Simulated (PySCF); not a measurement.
## Electronic structure of C₃H₁₂OSi₃ in real space

```xyz
19

C    -2.6034    0.2969    0.7348
C    -2.2163   -0.7460    0.0707
C    -3.1561   -1.8314   -0.2773
Si   -0.2868   -0.8638   -0.3567
Si    1.0056    0.8103    0.5231
O     2.5924    0.5039    0.2029
Si    3.9426   -0.4421    0.1456
H    -1.8278    1.0243    1.0929
H    -3.6146    0.4002    1.1086
H    -2.7898   -2.7848    0.1707
H    -3.1675   -1.9659   -1.3876
H    -4.1412   -1.5763    0.0848
H     0.0544   -2.1155    0.2174
H    -0.0844   -0.8541   -1.8565
H     0.8820    1.1457    1.9835
H     0.8315    2.2402   -0.0638
H     4.8019    0.5257    0.7993
H     3.8009   -1.5921    1.0438
H     4.2649   -0.6973   -1.2280
```

Geometry: GFN2-xTB, MD frame at 250 fs, 300 K.

Level of theory: PBE0/pcSseg-1, SCF density, gas phase, non-relativistic in PySCF.

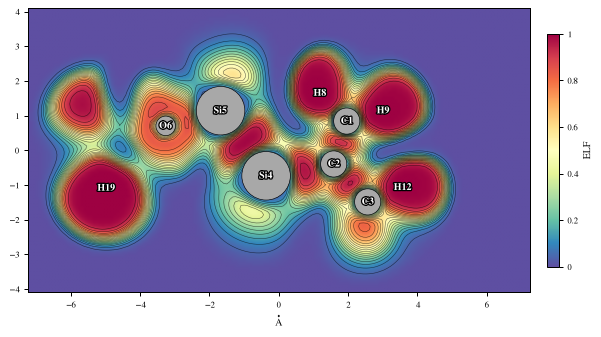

Figure 1. ELF on the plane of atoms C2, Si4 and Si5. Grey discs cover the atomic cores.

Describe what can be read from this map.

Answer.
- Atoms in the plane: C, Si, O and H.
- C–C (1.30 Å): the ELF peaks at about 0.90 between the atoms; a short, multiple covalent bond.
- Si–O (1.65 Å): the ELF peaks at about 0.85 between the atoms, as expected for a polar covalent bond.
- C–Si (1.98 Å): the ELF peaks at about 0.95 between the atoms: localised, covalent bonding.
- Si–Si (2.29 Å): the ELF peaks at about 1 between the atoms: a shared electron pair.
- C–H (1.08 Å): the ELF climbs to about 1 towards the hydrogen, as it does in any bond to H; an ordinary covalent bond to hydrogen.
- The ELF also peaks beside O6, away from the bonds: lone-pair regions.

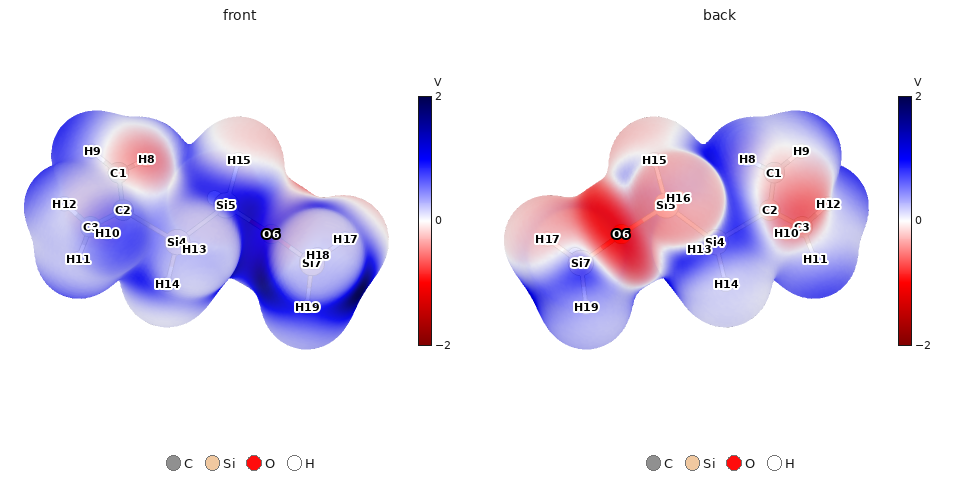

Figure 2. The electrostatic potential painted on the density surface at 0.002 e/bohr³, seen from the front and from behind; the colour scale runs from red (negative) to blue (positive).

Describe the electrostatic potential map.

Answer. The most negative region (about −1.0 V, or −23 kcal/mol for a unit charge) lies over O6, the most positive (about +1.8 V, or +42 kcal/mol for a unit charge) over Si7. O6 is a likely acceptor of a hydrogen bond.

Run time: the PBE0/pcSseg-1 NMR shielding run behind this (19 atoms in its input) took 61 s (wall time) on one thread of Arm Neoverse N1, with a peak memory of 0.9 GiB. The host was shared with other jobs, which can slow a run.
